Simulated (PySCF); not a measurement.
**CH$_{3}$ClSi$_{2}$: density, localisation and related maps**

```xyz
7

C     0.6605   -0.3864    0.0343
Cl   -1.6988   -0.0061    2.4420
Si   -0.2168   -1.0972    1.4346
Si   -0.1867   -1.4294   -1.1223
H     0.4365   -1.9654    2.4574
H     1.4049    0.4136   -0.0587
H    -0.9775   -2.1235    0.4765
```

Geometry: BLYP-D3(BJ)/def2-SVP.

The calculation used Gaussian-basis quantum chemistry of an isolated molecule with PySCF, energy and nuclear gradient, functional PBE0 in PySCF.

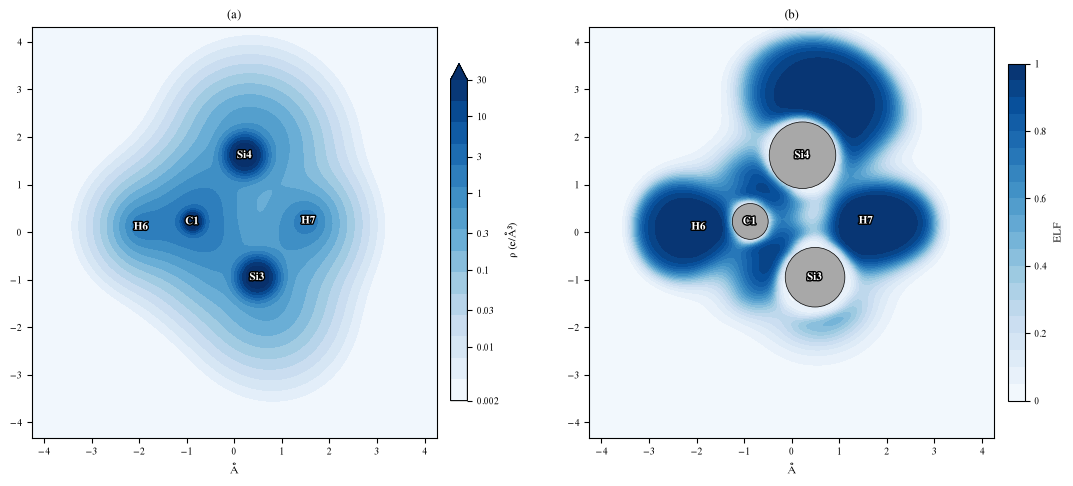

Figure 1. (a) total electron density; (b) electron localisation function on the plane of atoms Si4, C1 and H6. Grey discs cover the atomic cores in the ELF map.

What does the map show?

The plane passes through C, Si and H nuclei. C–Si (1.77 Å): ρ is about 1 e/Å³ halfway; the ELF peaks at about 0.90 between the atoms (a covalent bond). C–H (1.10 Å): ρ at the midpoint is about 1.9 e/Å³; the ELF climbs to about 1 towards the hydrogen, as it does in any bond to H (a covalent bond by its length). The ELF also peaks beside Si4, away from the bonds: lone-pair regions.

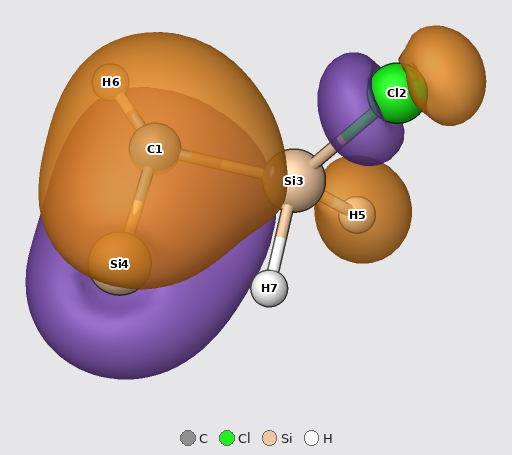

Figure 2. One frontier orbital at ±0.08 Å⁻³ᐟ² (orange and purple are the two phases), seen at a tilt.

Which orbital is it: HOMO or LUMO?

The HOMO, at −7.26 eV. It lies mainly on C1 (about 45 %), Si4 (about 30 %) and Si3 (about 15 %); π-bonding across C1–Si4.

The PySCF run behind this (7 atoms in its input) took 22 s on 2 threads of Arm Neoverse V2. The host was shared with other jobs, which can slow a run.
